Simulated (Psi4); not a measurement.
Geometry relaxation of HBr (part 1 of 3)

- system: HBr
- method: MP2/6-31G, RHF (Psi4 1.11)

The geometry comes from this level: PBE0-D4/def2-TZVP.

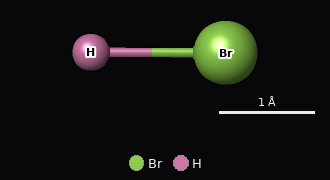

*The input geometry (ball-and-stick view, seen on its broad side).*

Input file (job.dat):
```
memory 1.6 GB

molecule {
  0 1
  Br    -0.603220     0.217960    -0.305050
  H      0.603220    -0.217960     0.305050
  symmetry c1
}

set basis 6-31G
set puream true
set scf_type df
set num_frozen_docc 9
set g_convergence gau_tight
set geom_maxiter 50
set df_basis_scf def2-universal-jkfit

energy_value, wavefunction = optimize('mp2', return_wfn=True)
```

Machine: 1 thread of Intel Xeon @ 2.70GHz, 189 GiB of memory available, shared host.

Launch command:
```bash
psi4 -n 1 job.dat job.out
```

Log:
```
Psi4 1.11 release

gradient() will perform analytic gradient computation.

   => Loading Basis Set <=

    Name: 6-31G
    Role: ORBITAL
    Keyword: BASIS

         ---------------------------------------------------------
                                   SCF
                              RHF Reference
                        1 Threads,   1525 MiB Core
         ---------------------------------------------------------

  ==> Geometry <==

    Molecular point group: c1
    Full point group: C_inf_v

    Geometry (in Angstrom), charge = 0, multiplicity = 1:

       Center              X                  Y                   Z               Mass
    ------------   -----------------  -----------------  -----------------  -----------------
         BR          -0.000000000000     0.000000000000    -0.017911394410    78.918337600000
         H            0.000000000000    -0.000000000000     1.402562375147     1.007825032230

  Running in c1 symmetry.

  Rotational constants: A = ************  B =      8.39568  C =      8.39568 [cm^-1]
  Rotational constants: A = ************  B = 251696.19799  C = 251696.19799 [MHz]
  Nuclear repulsion =   13.038750007487819

  Charge       = 0
  Multiplicity = 1
  Electrons    = 36
  Nalpha       = 18
  Nbeta        = 18

  ==> Algorithm <==

  SCF Algorithm Type is DF.
  DIIS enabled.
  MOM disabled.
  Fractional occupation disabled.
  Guess Type is SAD.
  Energy threshold   = 1.00e-10
  Density threshold  = 1.00e-10
  Integral threshold = 1.00e-12

  ==> Primary Basis <==

  Basis Set: 6-31G
    Blend: 6-31G
    Number of shells: 13
    Number of basis functions: 29
    Number of Cartesian functions: 31
    Spherical Harmonics?: true
    Max angular momentum: 2

   => Loading Basis Set <=

    Name: DEF2-UNIVERSAL-JKFIT
    Role: JKFIT
    Keyword: DF_BASIS_SCF

  ==> Integral Setup <==

  DFHelper Memory: AOs need 0.003 GiB; user supplied 1.118 GiB.
  SCF_SUBTYPE=INCORE selected. In-core MEM_DF algorithm will be used.
  Using in-core AOs.

  ==> MemDFJK: Density-Fitted J/K Matrices <==

    J tasked:                   Yes
    K tasked:                   Yes
    wK tasked:                   No
    Memory [MiB]:              1144
    Algorithm:                 Core
    Schwarz Cutoff:           1E-12
    Mask sparsity (%):       0.0000
    Fitting Condition:        1E-10

   => Auxiliary Basis Set <=

  Basis Set: DEF2-UNIVERSAL-JKFIT
    Blend: DEF2-UNIVERSAL-JKFIT
    Number of shells: 66
    Number of basis functions: 284
    Number of Cartesian functions: 391
    Spherical Harmonics?: true
    Max angular momentum: 5

  Minimum eigenvalue in the overlap matrix is 6.1902185181E-02.
  Reciprocal condition number of the overlap matrix is 2.0878792671E-02.
    Using symmetric orthogonalization.

  ==> Pre-Iterations <==

  SCF Guess: Superposition of Atomic Densities via on-the-fly atomic UHF (no occupation information).

   -------------------------
    Irrep   Nso     Nmo
   -------------------------
     A         29      29
   -------------------------
    Total      29      29
   -------------------------

  ==> Iterations <==

                           Total Energy        Delta E     RMS |[F,P]|

   @DF-RHF iter SAD: -2570.85991264016184   -2.57086e+03   0.00000e+00
   @DF-RHF iter   1: -2572.43701632769489   -1.57710e+00   3.66039e-02 DIIS/ADIIS
   @DF-RHF iter   2: -2572.58902230755984   -1.52006e-01   1.72656e-02 DIIS/ADIIS
   @DF-RHF iter   3: -2572.61951765154026   -3.04953e-02   1.18786e-03 DIIS/ADIIS
   @DF-RHF iter   4: -2572.61967076701148   -1.53115e-04   6.35132e-05 DIIS
   @DF-RHF iter   5: -2572.61967402384471   -3.25683e-06   9.98865e-06 DIIS
   @DF-RHF iter   6: -2572.61967411479418   -9.09495e-08   1.38151e-06 DIIS
   @DF-RHF iter   7: -2572.61967411674505   -1.95087e-09   2.09307e-07 DIIS
   @DF-RHF iter   8: -2572.61967411679370   -4.86580e-11   1.19168e-08 DIIS
   @DF-RHF iter   9: -2572.61967411679507   -1.36424e-12   5.92529e-10 DIIS
   @DF-RHF iter  10: -2572.61967411679552   -4.54747e-13   6.82417e-11 DIIS
  Energy and wave function converged.

  ==> Post-Iterations <==

    Orbital Energies [Eh]
    ---------------------

    Doubly Occupied:

       1A   -489.987008     2A    -65.165072     3A    -58.524123
       4A    -58.522173     5A    -58.522173     6A     -9.839290
       7A     -7.454371     8A     -7.443672     9A     -7.443672
      10A     -3.173001    11A     -3.168536    12A     -3.168536
      13A     -3.157500    14A     -3.157500    15A     -1.040113
      16A     -0.578184    17A     -0.435528    18A     -0.435528

    Virtual:

      19A      0.138140    20A      0.393683    21A      0.452748
      22A      0.475359    23A      0.475359    24A      1.036731
      25A      4.402707    26A      4.402707    27A      4.416605
      28A      4.416605    29A      4.435635

    Final Occupation by Irrep:
              A
    DOCC [    18 ]
    NA   [    18 ]
    NB   [    18 ]

  @DF-RHF Final Energy: -2572.61967411679552

   => Energetics <=

    Nuclear Repulsion Energy =             13.0387500074878186
    One-Electron Energy =               -3608.8848889993623743
    Two-Electron Energy =                1023.2264648750789320
    Total Energy =                      -2572.6196741167955224

Computation Completed

Properties will be evaluated at   0.000000,   0.000000,   0.000000 [a0]

Properties computed using the SCF density matrix

 Multipole Moments:

 ------------------------------------------------------------------------------------
     Multipole            Electronic (a.u.)      Nuclear  (a.u.)        Total (a.u.)
 ------------------------------------------------------------------------------------

 L = 1.  Multiply by 2.5417464519 to convert [e a0] to [Debye]
 Dipole X            :         -0.0000000            0.0000000           -0.0000000
 Dipole Y            :          0.0000000           -0.0000000            0.0000000
 Dipole Z            :         -0.9036445            1.4657917            0.5621472
 Magnitude           :                                                    0.5621472

 ------------------------------------------------------------------------------------

	total time  =          1 seconds =       0.02 minutes

  //>>>>>>>>>>>>>>>>>>>>>>>>>>>>>>>>>>>//
  //               DFMP2               //
  //<<<<<<<<<<<<<<<<<<<<<<<<<<<<<<<<<<<//

   => Loading Basis Set <=

    Name: (6-31G AUX)
    Role: RIFIT
    Keyword: DF_BASIS_MP2

	 --------------------------------------------------------
	                          DF-MP2
	      2nd-Order Density-Fitted Moller-Plesset Theory
	              RMP2 Wavefunction,   1 Threads

	 --------------------------------------------------------

   => Auxiliary Basis Set <=

  Basis Set: (6-31G AUX)
    Blend: CC-PVDZ-RI
    Number of shells: 36
    Number of basis functions: 128
    Number of Cartesian functions: 160
    Spherical Harmonics?: true
    Max angular momentum: 4

	 --------------------------------------------------------
	                 NBF =    29, NAUX =   128
	 --------------------------------------------------------
	   CLASS    FOCC     OCC    AOCC    AVIR     VIR    FVIR
	   PAIRS       9      18       9      11      11       0
	 --------------------------------------------------------

  DFHelper Memory: AOs need 0.003 GiB; user supplied 1.118 GiB.
  SCF_SUBTYPE=INCORE selected. In-core MEM_DF algorithm will be used.
  Using in-core AOs.

         ------------------------------------------------------------
                                     CPHF
         ------------------------------------------------------------

  ==> Geometry <==

    Molecular point group: c1
    Full point group: C_inf_v

    Geometry (in Angstrom), charge = 0, multiplicity = 1:

       Center              X                  Y                   Z               Mass
    ------------   -----------------  -----------------  -----------------  -----------------
         BR          -0.000000000000     0.000000000000    -0.017911394410    78.918337600000
         H            0.000000000000    -0.000000000000     1.402562375147     1.007825032230

  Nuclear repulsion =   13.038750007487819
  Reference energy  = -2572.619674116795522

  ==> Basis Set <==

  Basis Set: 6-31G
    Blend: 6-31G
    Number of shells: 13
    Number of basis functions: 29
    Number of Cartesian functions: 31
    Spherical Harmonics?: true
    Max angular momentum: 2

   Number of roots    =         1
   Preconditioning    =    JACOBI
   Convergence cutoff =     1E-06
   Maximum iterations =       100

   => Auxiliary Basis Set <=

  Basis Set: DEF2-UNIVERSAL-JKFIT
    Blend: DEF2-UNIVERSAL-JKFIT
    Number of shells: 66
    Number of basis functions: 284
    Number of Cartesian functions: 391
    Spherical Harmonics?: true
    Max angular momentum: 5

  ==> CPHF Iterations <==

  => Iterations <=

             Iter  Converged  Remaining    Residual
  CGR           1          0          1   2.626E-02
  CGR           2          0          1   2.714E-03
  CGR           3          0          1   3.920E-04
  CGR           4          0          1   5.859E-05
  CGR           5          0          1   3.774E-06
  CGR           6          1          0   4.056E-07

    CGRSolver converged.

  ==> DFCorrGrad: Density-Fitted Correlated Gradients <==

    Integrals threads:           1
    Memory [GiB]:            1.118
    Schwarz Cutoff:          0E+00
    Fitting Condition:       1E-10

   => Auxiliary Basis Set <=

  Basis Set: DEF2-UNIVERSAL-JKFIT
    Blend: DEF2-UNIVERSAL-JKFIT
    Number of shells: 66
    Number of basis functions: 284
    Number of Cartesian functions: 391
    Spherical Harmonics?: true
    Max angular momentum: 5

	-----------------------------------------------------------
	 ==================> DF-MP2 Energies <====================
	-----------------------------------------------------------
	 Reference Energy          =   -2572.6196741167955224 [Eh]
	 Singles Energy            =      -0.0000000000000000 [Eh]
	 Same-Spin Energy          =      -0.0561749189478361 [Eh]
	 Opposite-Spin Energy      =      -0.1179751085199930 [Eh]
	 Correlation Energy        =      -0.1741500274678291 [Eh]
	 Total Energy              =   -2572.7938241442634535 [Eh]
	-----------------------------------------------------------
	 ================> DF-SCS-MP2 Energies <==================
	-----------------------------------------------------------
	 SCS Same-Spin Scale       =       0.3333333333333333 [-]
	 SCS Opposite-Spin Scale   =       1.2000000000000000 [-]
	 SCS Same-Spin Energy      =      -0.0187249729826120 [Eh]
	 SCS Opposite-Spin Energy  =      -0.1415701302239916 [Eh]
	 SCS Correlation Energy    =      -0.1602951032066036 [Eh]
	 SCS Total Energy          =   -2572.7799692200019308 [Eh]
	-----------------------------------------------------------

  -Total Gradient:
     Atom            X                  Y                   Z
    ------   -----------------  -----------------  -----------------
       1       -0.000000000002     0.000000000006     0.010305378790
       2        0.000000000002    -0.000000000006    -0.010305378792

	total time  =          0 seconds =       0.00 minutes

    			-----------------------------------------

    			 OPTKING 3.0: for geometry optimizations

    			        with contributions from

    			-----------------------------------------

	                            ===> Fragment 1 <==

	 Z (Atomic Numbers)          Masses                          Geom
	      35.000000            78.918338         -0.00000000  0.00000000 -0.03384763
	       1.000000             1.007825          0.00000000 -0.00000000  2.65045876

	 - Coordinate -           - BOHR/RAD -       - ANG/DEG -
	 R(1,2)           =         2.684306           1.420474

	        --- Internal Coordinate Step in ANG or DEG, aJ/ANG or AJ/DEG ---
	-------------------------------------------------------------------------------
	           Coordinate      Previous         Force          Change          New
	           ----------      --------        ------          ------        ------
	               R(1,2)       1.42047        0.08490        0.02603       1.44650
	-------------------------------------------------------------------------------

	                                 ==> Convergence Check <==

	Measures of convergence in internal coordinates in au.

	Criteria marked as inactive (o), active & met (*), and active & unmet ( ).
```

Time and hardware: the Psi4 run behind this (2 atoms in its input) took 6.9 s of wall time on one thread of Intel Xeon at 2.7 GHz. The machine was shared with other jobs.
